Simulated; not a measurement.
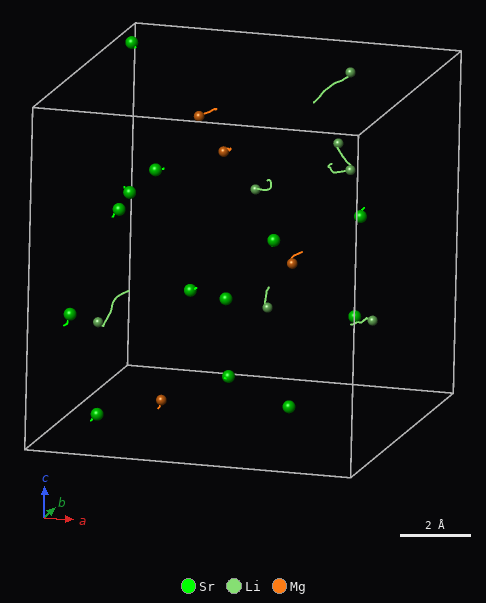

Molecular dynamics of an amorphous cell of composition Sr13Li7Mg4 (24 atoms in the cell), 64 fs long. It starts from the last geometry of an earlier run, with fresh velocities. Lines trace each atom's path, in the colour of its element; spheres stand at the starting positions. Seen slightly off an axis in the simulation cell.

Level of theory: DFT PBE, scalar-relativistic, plane waves, PAW. Settings: plane-wave cutoff 420 eV; k-point mesh 1 × 1 × 1; Fermi-Dirac smearing 0.0767 eV; volume 1.05 times that of the reference cell; set temperature 890 K; time step 1.5 fs.

Q: What do the traces tell about the motion?

A: Root-mean-square distances from the starting positions over the second half, with the common drift of all atoms taken out: Li 0.86 Å, Mg 0.35 Å, Sr 0.21 Å. The run lasts only 64 fs, too short to tell vibration from diffusion.

Limits of the set-up: the k-point mesh may be coarse for a cell with partly filled bands.

Time and hardware: the PBE dynamics run behind this (24 atoms in its input) took 3.4 min of wall time on 2 threads of Arm Neoverse V2, with a peak memory of 1 GiB. The host was shared, so the time is rough. The program was a development build.
